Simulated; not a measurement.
# B3Ir: candidate structures, part 3 of 3

Which of 2 starting structures gives the lowest energy for B3Ir? Each is relaxed alike.

DFT PBE, scalar-relativistic, plane waves, PAW. Earlier steps stand in the parts before.

**8. The relaxation (candidate B)**

input.yaml reads:

```yaml
crystal:
  lattice:
    - [3.238533692, 0.0, 0.0]
    - [0.0, 3.238533692, 0.0]
    - [0.0, 0.0, 3.238533692]
  atoms:
    - { symbol: B, position: [0.0, 0.5, 0.5] }
    - { symbol: B, position: [0.5, 0.0, 0.5] }
    - { symbol: B, position: [0.5, 0.5, 0.0] }
    - { symbol: Ir, position: [0.0, 0.0, 0.0] }
basis:
  ecutwfc: 420
kpoints:
  mp_grid: { grid: [14, 14, 14] }
hamiltonian:
  xc: pbe
scf:
  occupations: { method: gaussian, width: 0.1 }
output:
  forces: true
  stress: true
  eigenvalues: true
relax:
  adjacent_minimum: "off"
  f_tol: 0.01
  max_steps: 80
  cell: { stress_tol: 0.05 }
```

Run with:

```sh
$ dft run input.yaml --threads 1 --pin off --max-ram 2560MiB --backend cpu --events-out ev --progress --plain --runs-dir out
```

The program printed:

```text
Warning: RAYON_NUM_THREADS=1 ignored (pool sized by the plan → 1); use --threads N
Engine: dft, x86_64-unknown-linux-gnu
Pseudopotentials: kind: paw
Pseudopotential: B, paw, valence charge 3, recommended cutoff 420 eV (normal), B.paw
Pseudopotential: Ir, paw, valence charge 17, recommended cutoff 420 eV (normal), Ir.paw
Functional definition: PBE
  parameter kappa = 0.804
  parameter beta = 0.06672455060314922
  exchange = pbe_x(kappa = kappa, mu = beta*pi^2/3)
  correlation = pbe_c(beta = beta)
Crystal: 4 atoms, lattice volume = 33.966 Å³
Basis set: ecut = 420 eV, 691 PW (Γ), exchange–correlation on 48×48×48 points (8 copies of the dense FFT grid, shifted against one another)
Bands: 17, of which v1, the nominal top of the filled ones, is band 13 counted from 1 (12 counted from 0)
Symmetry: 48 space group operations
Space group: Pm-3m (ITA 221), of the structure as read, at distance tolerance 3.2e-5 Å
k-points: 120 of 2744
Non-local potential: B, projectors of the file, l = 0: 2, l = 1: 2, l = 2: 1
Non-local potential: Ir, projectors of the file, l = 0: 3, l = 1: 2, l = 2: 2, l = 3: 1
PAW form: soft (Blöchl's): semilocal exchange-correlation on the pseudo side does not see the compensation charge
PAW one-centre angular grid: B, 110 points (default); XC on 64 Gauss nodes
PAW one-centre angular grid: Ir, 590 points (default); XC on 64 Gauss nodes
Initial density: superposition of atomic densities (neutral atoms: chi_scale 0, normalization atom), corrected by the library's trained network
Initial wavefunctions: pseudopotential atomic-orbital guess
Functional: x = pbe(κ = 0.804, μ = 0.2195149727645171), c = pbe(β = 0.06672455060314922)
SCF iter   1: F=—  HF=-12398.969811 eV  |F-HF|=—  |Δ(HF+E_count)|=         —  Δρ=7.29e-3  dr2=9.24e-3  ethr=1.77e-3  ⟨swp⟩=5.0  Hψ=9158  notcnv=0
preconditioner: auto → none  [metal: Δε(μ)=0.049 eV  Ē_g=9.078 eV  σ=0.100 eV  W_gap=0.27  n_scr=6 (ndim 8)  ℏωp=27.0 eV  f_vac=0.000  D(μ)=0.82/eV (n_scr^D=6)  sad-step TF]
SCF iter   2: F=—  HF=-12398.969215 eV  |F-HF|=—  |Δ(HF+E_count)|=   5.97e-4  Δρ=4.29e-3  dr2=4.09e-3  ethr=3.55e-5  ⟨swp⟩=1.4  Hψ=3307  notcnv=0
SCF iter   3: F=—  HF=-12398.968280 eV  |F-HF|=—  |Δ(HF+E_count)|=   9.34e-4  Δρ=3.17e-4  dr2=5.64e-6  ethr=1.57e-5  ⟨swp⟩=2.2  Hψ=3055  notcnv=0
SCF iter   4: F=—  HF=-12398.968286 eV  |F-HF|=—  |Δ(HF+E_count)|=   5.56e-6  Δρ=4.13e-5  dr2=2.48e-7  ethr=2.17e-8  ⟨swp⟩=2.5  Hψ=3531  notcnv=0
iter 5 did not close the SCF: its close was put off for the readings that it lacked (scf_convergence_deferred on its scf_iter line)
SCF iter   5: F=-12398.968286 eV  HF=-12398.968286 eV  |F-HF|=3.12e-8  |Δ(HF+E_count)|=   2.53e-8  Δρ=8.51e-6  dr2=3.45e-8  ethr=9.54e-10  ⟨swp⟩=2.3  Hψ=3154  notcnv=0
SCF iter   6: F=-12398.968286 eV  HF=-12398.968286 eV  |F-HF|=5.75e-10  |Δ(HF+E_count)|=   6.68e-9  Δρ=1.61e-6  dr2=8.09e-10  ethr=1.33e-10  ⟨swp⟩=1.9  Hψ=6422  notcnv=0
SCF 1 converged in 6 iterations: F = -12398.968286 eV  dr2 = 8.09e-10
relax step   1: F+E_penalty+E_count = -12398.96828600 eV  Δ(F+E_penalty+E_count) = +0.000e0 eV  max|allowed force component| = 3.164e-30 eV/Å  Δτ_max = 0.0000 Å  P = -0.759 GPa  Ω = 33.966 Å³  (6 SCF iters, dr2 threshold 1.00e-7 eV, accepted)
Crystal: 4 atoms, lattice volume = 33.877 Å³
Initial density: handed on by an earlier stage of this run
Initial wavefunctions: those handed on with the density
iter 1 solved again at ethr=1.74e-7 eV; its pass at ethr=3.10e-3 eV (dr2=4.52e-5 eV) is discarded
SCF iter   1: F=—  HF=-12398.968642 eV  |F-HF|=—  |Δ(HF+E_count)|=         —  Δρ=3.04e-4  dr2=4.65e-5  ethr=1.74e-7  ⟨swp⟩=2.4  Hψ=11472  notcnv=0
preconditioner: auto → none  [metal: Δε(μ)=0.062 eV  Ē_g=9.108 eV  σ=0.100 eV  W_gap=0.33  n_scr=6 (ndim 8)  ℏωp=27.1 eV  f_vac=0.000  D(μ)=0.81/eV (n_scr^D=6)]
SCF iter   2: F=—  HF=-12398.968640 eV  |F-HF|=—  |Δ(HF+E_count)|=   2.34e-6  Δρ=8.25e-5  dr2=1.92e-6  ethr=1.74e-7  ⟨swp⟩=2.1  Hψ=2672  notcnv=0
iter 3 did not close the SCF: its close was put off for the readings that it lacked (scf_convergence_deferred on its scf_iter line)
SCF iter   3: F=-12398.968639 eV  HF=-12398.968639 eV  |F-HF|=3.62e-8  |Δ(HF+E_count)|=   5.69e-7  Δρ=1.89e-5  dr2=6.89e-8  ethr=7.40e-9  ⟨swp⟩=2.4  Hψ=2966  notcnv=0
iter 4 did not close the SCF: its close was put off for the readings that it lacked (scf_convergence_deferred on its scf_iter line)
SCF iter   4: F=-12398.968639 eV  HF=-12398.968639 eV  |F-HF|=2.04e-10  |Δ(HF+E_count)|=   1.04e-8  Δρ=2.62e-6  dr2=1.08e-9  ethr=2.65e-10  ⟨swp⟩=2.2  Hψ=3043  notcnv=0
iter 5 did not close the SCF: its close was put off for the readings that it lacked (scf_convergence_deferred on its scf_iter line)
SCF iter   5: F=-12398.968639 eV  HF=-12398.968639 eV  |F-HF|=0.00e0  |Δ(HF+E_count)|=  1.86e-10  Δρ=1.77e-7  dr2=2.80e-12  ethr=4.17e-12  ⟨swp⟩=2.3  Hψ=3322  notcnv=0
SCF iter   6: F=-12398.968639 eV  HF=-12398.968639 eV  |F-HF|=1.82e-12  |Δ(HF+E_count)|=  5.46e-12  Δρ=2.29e-8  dr2=4.54e-14  ethr=1.00e-12  ⟨swp⟩=1.0  Hψ=4560  notcnv=0
SCF 2 converged in 6 iterations: F = -12398.968639 eV  dr2 = 4.54e-14
relax step   2: F+E_penalty+E_count = -12398.96863892 eV  Δ(F+E_penalty+E_count) = -3.529e-4 eV  max|allowed force component| = 6.541e-30 eV/Å  Δτ_max = 0.0000 Å  P = +0.017 GPa  Ω = 33.877 Å³  energy of the carried Pulay correction = +1.452e-4 eV  (6 SCF iters, dr2 threshold 4.00e-7 eV, accepted)
Initial wavefunctions: pseudopotential atomic-orbital guess (no wavefunctions were taken with the density)
iter 1 solved again at ethr=1.35e-8 eV; its pass at ethr=3.10e-3 eV (dr2=3.52e-6 eV) is discarded
SCF iter   1: F=—  HF=-12398.968490 eV  |F-HF|=—  |Δ(HF+E_count)|=         —  Δρ=8.63e-6  dr2=3.51e-9  ethr=1.35e-8  ⟨swp⟩=3.4  Hψ=14739  notcnv=0
preconditioner: auto → none  [metal: Δε(μ)=0.063 eV  Ē_g=9.110 eV  σ=0.100 eV  W_gap=0.34  n_scr=6 (ndim 8)  ℏωp=27.1 eV  f_vac=0.000  D(μ)=0.81/eV (n_scr^D=6)]
SCF iter   2: F=—  HF=-12398.968496 eV  |F-HF|=—  |Δ(HF+E_count)|=   5.74e-6  Δρ=4.22e-6  dr2=7.46e-10  ethr=1.35e-11  ⟨swp⟩=2.0  Hψ=3614  notcnv=0
iter 3 did not close the SCF: its close was put off for the readings that it lacked (scf_convergence_deferred on its scf_iter line)
SCF iter   3: F=-12398.968496 eV  HF=-12398.968496 eV  |F-HF|=2.18e-11  |Δ(HF+E_count)|=   2.13e-9  Δρ=5.12e-7  dr2=1.69e-11  ethr=2.87e-12  ⟨swp⟩=2.0  Hψ=3492  notcnv=0
iter 4 did not close the SCF: its close was put off for the readings that it lacked (scf_convergence_deferred on its scf_iter line)
SCF iter   4: F=-12398.968496 eV  HF=-12398.968496 eV  |F-HF|=3.64e-12  |Δ(HF+E_count)|=  2.55e-11  Δρ=7.81e-8  dr2=6.01e-13  ethr=1.00e-12  ⟨swp⟩=1.0  Hψ=2040  notcnv=0
iter 5 did not close the SCF: its close was put off for the readings that it lacked (scf_convergence_deferred on its scf_iter line)
SCF iter   5: F=-12398.968496 eV  HF=-12398.968496 eV  |F-HF|=3.64e-12  |Δ(HF+E_count)|=  5.46e-12  Δρ=9.45e-9  dr2=3.39e-14  ethr=1.00e-12  ⟨swp⟩=1.0  Hψ=2040  notcnv=0
iter 6 did not close the SCF: its close was put off for the readings that it lacked (scf_convergence_deferred on its scf_iter line)
SCF iter   6: F=-12398.968496 eV  HF=-12398.968496 eV  |F-HF|=0.00e0  |Δ(HF+E_count)|=  5.46e-12  Δρ=1.85e-9  dr2=3.86e-16  ethr=1.00e-12  ⟨swp⟩=1.0  Hψ=2040  notcnv=0
SCF iter   7: F=-12398.968496 eV  HF=-12398.968496 eV  |F-HF|=7.28e-12  |Δ(HF+E_count)|=  9.09e-12  Δρ=7.61e-10  dr2=1.26e-16  ethr=1.00e-12  ⟨swp⟩=1.0  Hψ=4560  notcnv=0
SCF 3 converged in 7 iterations: F = -12398.968496 eV  dr2 = 1.26e-16
relax step   3: F+E_penalty+E_count = -12398.96849600 eV  Δ(F+E_penalty+E_count) = +1.429e-4 eV  max|allowed force component| = 3.451e-30 eV/Å  Δτ_max = 0.0000 Å  P = +0.015 GPa  Ω = 33.877 Å³  stress off target by 1.46e-2 GPa  SCF on the basis re-selected at this cell (its energy is not comparable with the rows above)  (7 SCF iters)
basis re-selected at this cell: Δ(F+E_penalty+E_count) = +1.429e-4 eV, ΔP = -0.003 GPa vs the last step (what re-selecting the basis moved, of the pressure what is left beyond the Pulay correction that the steps carried, after the strain that the cell walked since its last selection, with what the two solves' SCF thresholds leave and, on support functions, any second-order correction that the steps lacked; it is no measure of the basis error at this ecutwfc). This SCF's stress stands 1.46e-2 GPa from its target on what of the cell is left free (relax.cell.stress_tol is 5.00e-2 GPa) and its largest allowed force component is 3.45e-30 eV/Å (relax.f_tol is 1.00e-2 eV/Å): within both
SCF converged after 7 iterations
Free energy (F): -12398.968496 eV
Harris-Foulkes:  -12398.968496 eV  (|F-HF|=7.28e-12)
Internal energy: -12398.964440 eV  (E = F + TS)
E sigma→0 (E₀):  -12398.966468 eV
Entropy (-TS):   -0.004056 eV (-1.014 meV/atom)
Fermi energy:    18.737864 eV
--- Per-component energies (eV) ---
  E_band       = -118.767758
  E_kinetic    = 766.366535
  E_local      = -1635.697196  (includes V_loc(G=0)·N_el)
  E_nonlocal   = 105.003424
  E_hartree    = 649.845400
  E_xc         = -363.685077
  E_vxc        = -413.968020  (∫ρ·V_xc dr)
  E_paw        = -9459.149464  (= ΣΔE_a)
  E_vpaw       = -240.163390  (= ΣTr[D̂ρ^β])
  E_aug_tail   = 0.000089  (compensation charges beyond the density's cutoff)
  E_ewald      = -2461.648151
  E_smearing   = -0.004056  (= −TS)
  E_closure    = 0.000000  (closes the sum)
  Σ components = -12398.968496   (vs F -12398.968496, Δ=0.00e0)
--- Forces (eV/Å), atoms counted from 1 ---
  atom   1  B      0.00000000    -0.00000000    -0.00000000
  atom   2  B     -0.00000000     0.00000000     0.00000000
  atom   3  B     -0.00000000     0.00000000    -0.00000000
  atom   4  Ir    -0.00000000     0.00000000     0.00000000
  max |Σ_I F_I| component: 9.33e-30 eV/Å
--- Stress (GPa, compression-positive) ---
        0.014605      -0.000000      -0.000000
       -0.000000       0.014605       0.000000
       -0.000000       0.000000       0.014605
  P = ⅓ Tr σ = 0.0146 GPa (0.146 kbar)
--- Band table (eV; the first three rows and the last of 120) ---
  k-point 0: bands = ["-74.7122", "-31.6773", "-31.6773", "-31.6773", "2.7021", "10.8181", "10.8181", "13.7890", "13.7890", "13.7890", "15.1134", "15.1134", "15.1134", "21.2612", "21.2612", "21.2612", "22.1076"]
  k-point 1: bands = ["-74.7121", "-31.6808", "-31.6769", "-31.6769", "2.7763", "10.6884", "10.8365", "13.5315", "13.5315", "13.7725", "15.1228", "15.3649", "15.3649", "20.8965", "21.3953", "21.3953", "22.3284"]
  k-point 2: bands = ["-74.7118", "-31.6910", "-31.6758", "-31.6758", "2.9968", "10.2733", "10.8890", "13.0378", "13.0378", "13.8296", "15.1489", "15.8538", "15.8538", "20.2349", "21.7376", "21.7376", "22.4543"]
  k-point 119: bands = ["-74.7068", "-31.7361", "-31.7361", "-31.7361", "9.0142", "9.0142", "9.0142", "10.6261", "12.3896", "12.3896", "12.3896", "16.5641", "16.5641", "19.5812", "21.3859", "21.3859", "21.3859"]
--- Relaxed structure (2 steps of the walk, 2 accepted, 1 SCFs on fresh bases) ---
  F+E_penalty+E_count = -12398.96849600 eV   max|allowed force component| = 3.451e-30 eV/Å   (the final SCF, on the basis selected at the relaxed cell)
  cell:  # Å, volume = 33.8765 Å³
    - [3.2356853802716876, 3.209883240645393e-35, -3.209883240645393e-35]
    - [3.209883240645393e-35, 3.2356853802716876, 2.0061770254033706e-36]
    - [-1.6049416203226965e-35, 2.0061770254033706e-36, 3.2356853802716876]
  atoms:
    - { symbol: B, position: [4.839615548753059e-37, 0.5000000000000001, 0.5000000000000001] }
    - { symbol: B, position: [0.5000000000000001, 6.291500213379031e-38, 0.5000000000000001] }
    - { symbol: B, position: [0.5000000000000001, 0.5000000000000001, 7.74338487800489e-38] }
    - { symbol: Ir, position: [4.839615548753055e-37, -5.32357710362836e-38, -3.871692439002444e-38] }
```

Run time: 13 s. Hardware: 1 thread of Intel Xeon Platinum 8375C at 2.90GHz (Ice Lake), shared host; peak memory 0.42 GiB.

Relaxation path:

```csv
step,energy from step 1 (eV/cell),largest force component (eV/Å),pressure (GPa),volume (Å³)
1,0.0000,0.0000,-0.76,33.97
2,-0.0004,0.0000,0.02,33.88
3,-0.0002,0.0000,0.01,33.88
```

Step 1 is the start. Step 3 repeats the geometry before it on a plane-wave basis chosen anew for that cell, so its energy need not be comparable with the rows above.

|  | before | after | change |
| --- | --- | --- | --- |
| a (Å) | 3.239 | 3.236 | -0.1 % |
| b (Å) | 3.239 | 3.236 | -0.1 % |
| c (Å) | 3.239 | 3.236 | -0.1 % |
| volume (Å³/atom) | 8.49 | 8.47 | -0.3 % |
| shortest distance (Å) | 2.290 | 2.288 | -0.1 % |
| space group (0.01 Å) | Pm-3m | Pm-3m | same |

Forces and stress were held to the start's 48 operations: a distortion of lower symmetry was not tested.

**9. Results**

What follows sums up all 3 parts.

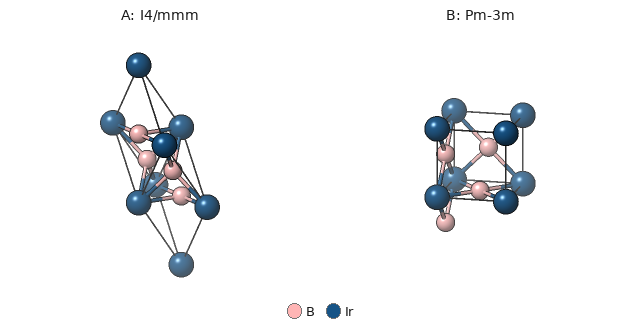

The relaxed structures, one cell each, at one scale.

Formation energies count from the elements, computed with the same settings in runs not shown here.

Rows marked E are candidates relaxed earlier by the same steps.

| candidate | start | space group at the end | atoms | volume (Å³/atom) | energy above the lowest (meV/atom) | gap on the mesh (eV) | formation energy (eV/atom) |
| --- | --- | --- | --- | --- | --- | --- | --- |
| E1 | Ni3Sn (D0_19) type (P6_3/mmc, No. 194) | P6_3/mmc | 8 | 9.82 | 0.0 | 0.00 | +0.518 |
| A | TiAl3 (D0_22) type (I4/mmm, No. 139) | I4/mmm | 4 | 8.43 | 369.3 | 0.00 | +0.888 |
| B | Cu3Au (L1_2) type (Pm-3m, No. 221) | Pm-3m | 4 | 8.47 | 504.0 | 0.00 | +1.022 |

What this shows: E1 (P6_3/mmc) is lowest, 369 meV/atom under A. The ranking holds among these candidates alone. The lowest formation energy here, +0.52 eV/atom, is positive, so the elements lie lower than the structures tried; another structure of the compound can lie lower. Spin-orbit coupling is left out for Ir.
